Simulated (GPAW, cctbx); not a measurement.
# Bonding in TlCdBi as X-rays see it

Question: by how much does bonding change the X-ray structure factors of TlCdBi, and what does a routine refinement make of it?

The cell comes from substitution in a known structure type and wasn't matched to any measured phase. All numbers below are calculated.

### 1. Relax the structure

The density hangs on the geometry, so cell and atoms are relaxed first, with the symmetry held. The cutoff is set higher than for the density because stress converges slowly with plane waves.

Settings: GPAW 26.7.0, PBE, 570 eV, 5×5×3 k-points (along the axes of the calculation cell), Fermi–Dirac width 0.1 eV, BFGS to 0.03 eV/Å.

```text
cell
1.0
     4.863000000    0.000000000    0.000000000
    -2.431500000    4.211481539    0.000000000
     0.000000000    0.000000000    7.535000000
Bi Tl Cd
2 2 2
Direct
0.000000000 0.000000000 0.000000000
0.000000000 0.000000000 0.500000000
0.666666667 0.333333333 0.250000000
0.333333333 0.666666667 0.750000000
0.666666667 0.333333333 0.750000000
0.333333333 0.666666667 0.250000000
```

```console
$ OMP_NUM_THREADS=1 mpirun -n 4 gpaw python run.py > gpaw.log
```

```text
BFGS:    0      -14.860274        1.689734
BFGS:    1      -14.946677        1.564985
BFGS:    2      -15.340327        0.886825
BFGS:    3      -15.525929        0.347067
...
BFGS:   14      -15.842832        0.137087
BFGS:   15      -15.850190        0.047986
BFGS:   16      -15.850893        0.006676
cell  5.6703 5.6703 6.4475  90.00 90.00 120.00
volume 179.526 A^3, largest force 0.000 eV/A, largest stress 0.04 GPa
```

The cell moved far, while the k-mesh and basis were chosen for the start, so the final shape may be somewhat biased.

After 16 steps the volume has changed by +16.3 % and the energy by -0.991 eV; the largest stress left is 0.04 GPa. It took 5.3 min on 4 cores of Arm Neoverse V1 (shared host), peak memory 1.6 GiB.

Relaxed structure: P6_3/mmc (no. 194), a = 5.6703 Å, b = 5.6703 Å, c = 6.4475 Å, α = 90.00°, β = 90.00°, γ = 120.00°.

```csv
atom,mult.,x,y,z
Bi1,2,0,0,0
Tl1,2,2/3,1/3,1/4
Cd1,2,2/3,1/3,3/4
```

### 2. The all-electron density

X-rays see the whole electron density, so the PAW density is rebuilt with its core regions. Subtracting spherical free atoms from the same code cancels the cores and leaves the deformation density Δρ, the part due to bonding.

Settings: PBE, 450 eV, 5×5×4 k-points (along the axes of the calculation cell), Fermi–Dirac width 0.1 eV; primitive cell of 6 atoms.

```console
$ OMP_NUM_THREADS=1 mpirun -n 4 gpaw python run.py > gpaw.log
```

```text
|iter:   1|       0s |  -15.743779 | -0.57 |       |
|iter:   2|       2s |  -15.699048 | -2.26 | -1.65 |
|iter:   3|       4s |  -15.523589 | -2.07 | -1.68 |
...
|iter:   8|      13s |  -15.529034c| -6.14 | -4.25c|
|iter:   9|      15s |  -15.529030c| -6.57 | -4.61c|
|iter:  10|      17s |  -15.529033c| -7.95c| -5.06c|
```

```text
grid (56, 56, 64)  electrons 424.000  moved by bonding 0.677 e
deformation density beyond 0.5 A of the nuclei: max 0.021, min -0.047 e/A^3
atom        x       y       z   Voronoi charge  moment
Bi1    0.0000  0.0000  0.0000     -0.035       0.00
Bi2    0.0000  0.0000  0.5000     -0.035       0.00
Tl3    0.6667  0.3333  0.2500     -0.048       0.00
Tl4    0.3333  0.6667  0.7500     -0.048       0.00
Cd5    0.6667  0.3333  0.7500      0.083       0.00
Cd6    0.3333  0.6667  0.2500      0.083       0.00
mean inner potential of superposed free atoms 18.604 V
total magnetic moment 0.000 muB
```

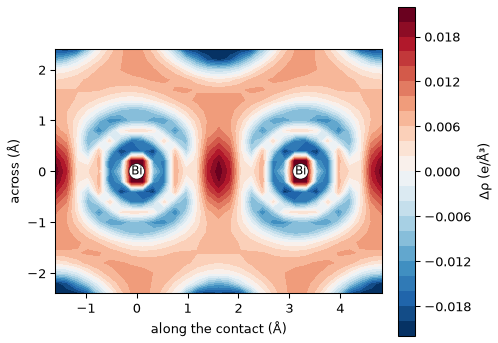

Deformation density in a plane through the shortest contact of the Bi atom at the origin; red gains electrons, blue loses them.

Tl gains most (-0.05 e) and Cd loses most (+0.08 e), which isn't the order of electronegativity: valence and coordination count too, and Voronoi cells cut space at the midplane whatever the atoms' sizes. Along the shortest contact from the Bi atom at the map's origin, Bi–Bi at 3.22 Å, Δρ is +0.02 e/Å³ at the midpoint: little piles up between the atoms, as is usual in a metallic crystal, which this run finds. At the midpoints of other shortest contacts it is +0.01 (Tl–Cd, 3.22 Å) e/Å³. Point values carry grid noise of about 0.01 e/Å³. The run needed 10 iterations, 25 s.

### 3. From the density to structure factors

The Fourier components of Δρ, added to those of the free atoms, give the static X-ray structure factors; the Mott–Bethe relation turns them into the Fourier components V of the potential that fast electrons feel.

```text
static structure factors of the conventional cell: F in electrons, V (Mott-Bethe) in volts
   h  k  l      d  |F| table  |F| free   |F| DFT   change   |V| free  |V| DFT  change %
   1  0  0  4.9106    35.257    35.149    35.246    0.097     1.140    1.080     -5.2
   1  0  1  3.9066    54.457    54.369    54.488    0.119     1.086    1.040     -4.3
   0  0  2  3.2237    80.365    80.398    80.238   -0.160     3.078    3.121      1.4
   1  1  0  2.8351   366.543   366.380   366.084   -0.295    11.825   11.885      0.5
   1  0  2  2.6949   252.606   252.485   252.258   -0.226     7.883    7.925      0.5
   2  0  0  2.4553    32.566    32.587    32.605    0.019     0.679    0.676     -0.4
   2  0  1  2.2946    51.111    51.150    51.176    0.026     0.808    0.804     -0.4
   1  1  2  2.1290    70.984    70.840    70.780   -0.060     2.449    2.456      0.3
   1  0  3  1.9689    49.737    49.780    49.759   -0.021     0.730    0.732      0.3
   2  0  2  1.9533   231.482   231.361   231.314   -0.047     6.199    6.204      0.1
   2  1  0  1.8560    31.220    31.288    31.314    0.025     0.502    0.500     -0.4
   2  1  1  1.7836    48.741    48.775    48.737   -0.038     0.681    0.684      0.5
   3  0  0  1.6369   311.092   310.916   311.072    0.156     7.736    7.725     -0.1
   2  0  3  1.6172    47.665    47.682    47.639   -0.043     0.633    0.636      0.5
```

The largest X-ray change is -0.29 e on 110, 0.1 % of |F|. For electrons V goes as (Z − F)/g², so a change of F counts against Z − F, which is small at low angle and wherever the atoms' terms cancel: |V| of 100 moves by -5.2 % (1.14 to 1.08 V) against +0.3 % in |F|. The last three rows still change by up to 0.16 e; the table stops while the angles are still low. The tabulated Hartree–Fock atoms differ from the free DFT atoms by up to 0.18 e, so the choice of reference atom matters too.

### 4. What a spherical-atom refinement makes of it

Routine crystallography fits spherical atoms. To see the bias, intensities are simulated from tabulated atoms plus the DFT change ΔF, so that bonding alone can misfit (11314 reflections of the full sphere, merged to the counts below, to 0.4 Å, 1.5 % proportional noise plus counting noise, assumed isotropic U as listed, Δρ smeared by the mean U) and refined with cctbx over different ranges.

```csv
range,data,R1,GooF,U Bi1 (true 0.0035),U Tl1 (true 0.0036),U Cd1 (true 0.0044),largest shift (Å),"Δρ max, min (e/Å³)"
all data,601,0.0035,0.93,0.0035,0.0036,0.0044,0.0000,"0.45, -0.42"
"low resolution, d > 0.84",78,0.0023,0.81,0.0034,0.0035,0.0043,0.0000,"0.23, -0.11"
"high order, d < 0.75",494,0.0039,0.92,0.0035,0.0036,0.0044,0.0000,"0.42, -0.58"
"occupancies free, d > 0.7",128,0.0025,0.91,0.0034,0.0036,0.0044,0.0000,"0.22, -0.24"
```

With all data GooF is 0.93, so at this noise the bonding hardly shows; the top residual peak, near noise level, lies 1.07 Å from Tl and 2.42 Å from Cd. No U is off by more than 3 s.u. at low resolution. Symmetry fixes every coordinate, so the shifts are zero by construction. With Bi1 held at 1 and the scale free, the other occupancies refine to Tl1 1.000(0.001) and Cd1 1.000(0.001), within three s.u. of full.

### 5. Answer

Bonding moves 0.68 e in the primitive cell of TlCdBi and changes the structure factors of the conventional cell in the table above by at most 0.29 e (110, 0.1 %), and among reflections above 2 % of the strongest by up to 0.3 % (100). The shortest bond, Bi–Bi, has Δρ = +0.02 e/Å³ at its midpoint, with no localised bond charge. With all data GooF is 0.93, so at this noise the bonding hardly shows. Limits: static density, frozen cores, no spin–orbit coupling.

[Outputs are excerpts: Python notices, other lines and further rows are left out; steps that failed or that the build refused (PBEsol, TPSS) are not shown.]

[Logs are printed without paths, hosts, clocks, repeated set-up lines and the standing remarks that a program may print on its own settings, such as how far it seeks lower states.]
